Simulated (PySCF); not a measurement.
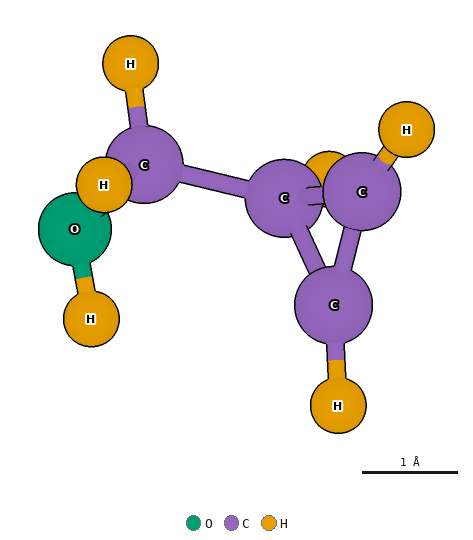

**Figure 1.** The input geometry (ball-and-stick view, seen at a tilt).

**NMR shielding calculation, with input and output: C4H6O**

C4H6O, SMILES OCC1C=C1, computed with GIAO PBE0/pcSseg-1 NMR shielding, non-relativistic, gas phase (PySCF 2.14.0).

The geometry comes from this level: GFN2-xTB, NEB image 0 of 0 to 8. It belongs to a series of runs on one base structure; here: NEB image 0 of 0 to 8. Figures and captions count atoms from 1; the log counts them from 0 in places.

Input:
```
{"job": {"kind": "nmr", "xc": "PBE0", "basis": "pcSseg-1", "pop": false}, "charge": 0, "multiplicity": 1}
O     -1.951400    -0.482700     0.663500
C     -1.073000     0.378700    -0.028500
C      0.197500    -0.323000    -0.469400
C      1.414000    -0.321400     0.413600
C      1.477500     0.441600    -0.635500
H     -1.463700    -0.894500     1.385700
H     -0.815200     1.247700     0.597000
H     -1.640300     0.729100    -0.895500
H      0.005300    -1.186700    -1.102400
H      1.854300    -0.716700     1.295400
H      2.000600     1.130800    -1.250100
```

The first line tells a small driver script what to run in PySCF; the rest is the geometry in Å.

Launch command:
```bash
OMP_NUM_THREADS=1 python <driver script> task.json out
```

The program's output:
```
coarse grid: 9152 points
cycle   1  E = -230.7389880761  dE =  7.705e-01  |g| = 6.155e-01  |ddm| = 2.871e+00
cycle   2  E = -230.6898673653  dE =  4.912e-02  |g| = 8.268e-01  |ddm| = 1.219e+00
cycle   3  E = -230.8119540893  dE = -1.221e-01  |g| = 7.087e-02  |ddm| = 7.614e-01
cycle   4  E = -230.8128514326  dE = -8.973e-04  |g| = 2.758e-02  |ddm| = 8.478e-02
cycle   5  E = -230.8130266782  dE = -1.752e-04  |g| = 6.977e-03  |ddm| = 3.199e-02
cycle   6  E = -230.8130344872  dE = -7.809e-06  |g| = 3.815e-03  |ddm| = 7.545e-03
cycle   7  E = -230.8130379839  dE = -3.497e-06  |g| = 6.821e-04  |ddm| = 3.170e-03
final grid: 88272 points
cycle   8  E = -230.8543120900  dE = -2.226e-05  |g| = 8.857e-03  |ddm| = 2.122e-02
cycle   9  E = -230.8542992629  dE =  1.283e-05  |g| = 1.218e-02  |ddm| = 1.710e-02
cycle  10  E = -230.8543284712  dE = -2.921e-05  |g| = 1.011e-03  |ddm| = 9.839e-03
cycle  11  E = -230.8543286873  dE = -2.161e-07  |g| = 1.522e-04  |ddm| = 8.842e-04
cycle  12  E = -230.8543286891  dE = -1.827e-09  |g| = 1.218e-04  |ddm| = 2.099e-04
cycle  13  E = -230.8543286928  dE = -3.622e-09  |g| = 1.685e-05  |ddm| = 9.816e-05
cycle  14  E = -230.8543286928  dE = -6.156e-11  |g| = 4.386e-06  |ddm| = 1.837e-05
```

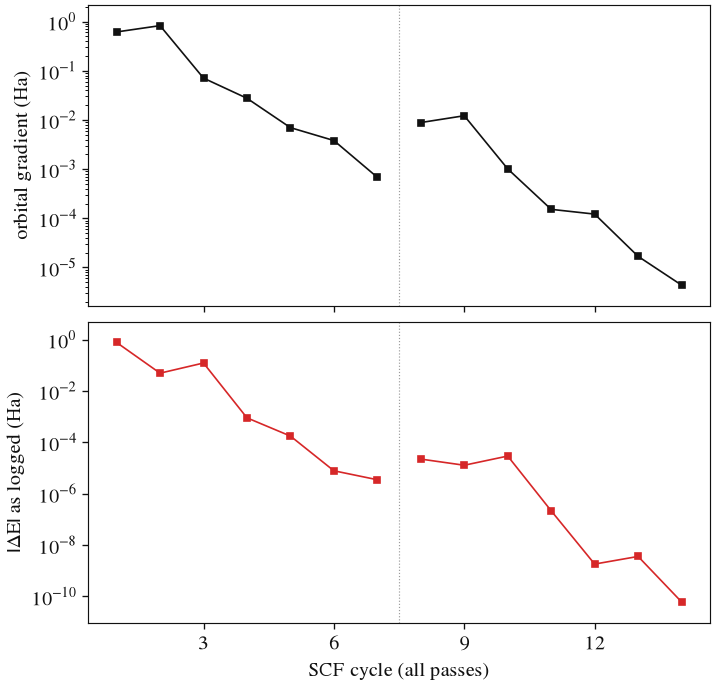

**Figure 2.** Convergence of the self-consistent field: orbital gradient and size of the energy change against the SCF cycle. The dotted line marks the change from a coarse to the final integration grid. The first 7 cycles use a coarse grid, the final grid takes over at cycle 8, and the field converges after 14 cycles in all.

```
converged SCF energy = -230.8543286928

GIAO shielding tensors (ppm)
atom      isotropic    diamagn.    paramagn.     s11        s22        s33       span
  0 O      294.460     387.403     -92.944    256.738    286.227    340.415     83.678
  1 C      108.375     242.494    -134.119     78.673    109.560    136.891     58.218
  2 C      164.802     242.350     -77.549    113.559    135.933    244.912    131.353
  3 C       61.432     255.330    -193.898    -83.279     79.522    188.054    271.333
  4 C       62.510     256.537    -194.027    -82.601     84.732    185.398    268.000
  5 H       31.408      32.341      -0.932     22.778     29.658     41.789     19.011
  6 H       28.791      29.468      -0.677     24.165     29.511     32.696      8.531
  7 H       27.306      28.501      -1.195     22.882     28.035     30.999      8.117
  8 H       29.878      29.753       0.125     24.341     27.369     37.924     13.583
  9 H       24.016      32.276      -8.260     20.215     25.332     26.502      6.287
 10 H       24.279      32.348      -8.069     20.803     25.345     26.688      5.885
```

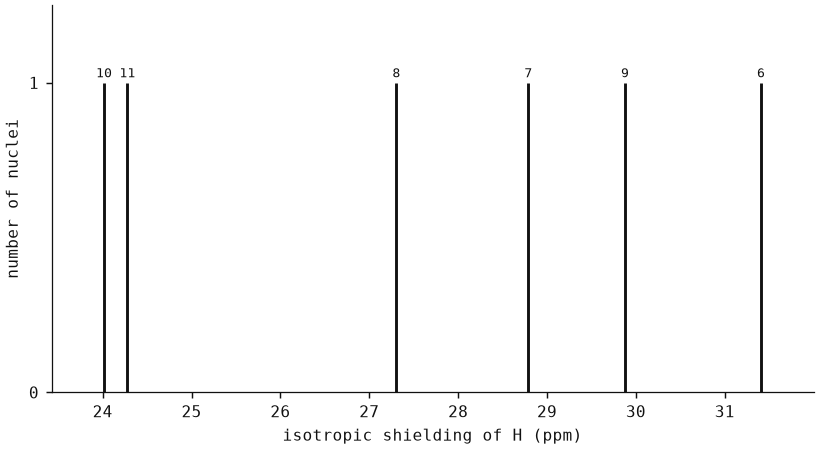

**Figure 3.** Isotropic shieldings of the hydrogen nuclei in this fixed geometry, labelled by atom number; shielding grows to the right, so chemical shift grows to the left. The least shielded is H10 (24.0 ppm), the most shielded H6 (31.4 ppm).

Key numbers:

| quantity | value |
| --- | --- |
| outcome | converged |
| total energy | −230.854329 hartree |
| HOMO | −7.19 eV |
| LUMO | −0.22 eV |
| dipole moment | 2.19 D |
| isotropic shielding, O | 294.5 ppm |
| isotropic shielding, C | 61.4 to 164.8 ppm |
| isotropic shielding, H | 24.0 to 31.4 ppm |
| hardware | 1 CPU thread, shared host |
| wall time | 17 s |
| peak memory | 0.54 GiB |

Hardware used: one thread of Intel Xeon at 2.5 GHz. The machine was shared with other jobs.
